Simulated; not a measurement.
# States layer by layer in 2H-MoS₂ under Nb₂CO₂ MXene

The density of states of 2H-MoS₂ under Nb₂CO₂ MXene, projected onto the atoms of each layer (r²SCAN-D4, 30 × 30 k-points in the plane). Symbols along the top name the layers, the dashed line is the Fermi level. The brightest or darkest 1 % of values share one colour.

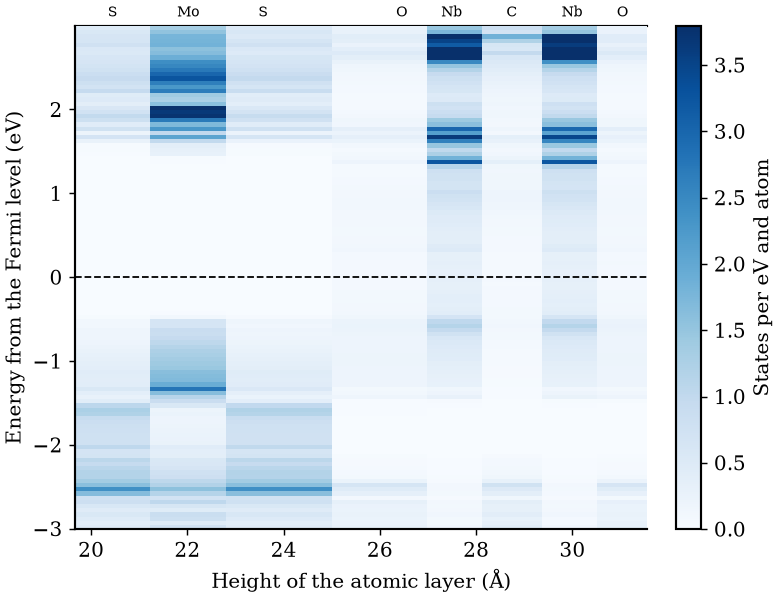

Within 1 eV of the Fermi level the Nb layers at 27.5 and 30.0 Å have the most states, 0.50 per eV and atom, and the S layer at 20.4 Å the fewest, 0.05. Both sheets share one cell in the plane, so at least one of them is strained.

Unless a measurement is named, the values are calculated.

Measured cost: 3.3 min on 4 threads of Arm Neoverse V1, shared host (SCF, bands and DOS, r2SCAN-D4, Nb2MoCS2O2, 8 atoms, k-mesh 30×30×1, cutoff 500 eV).
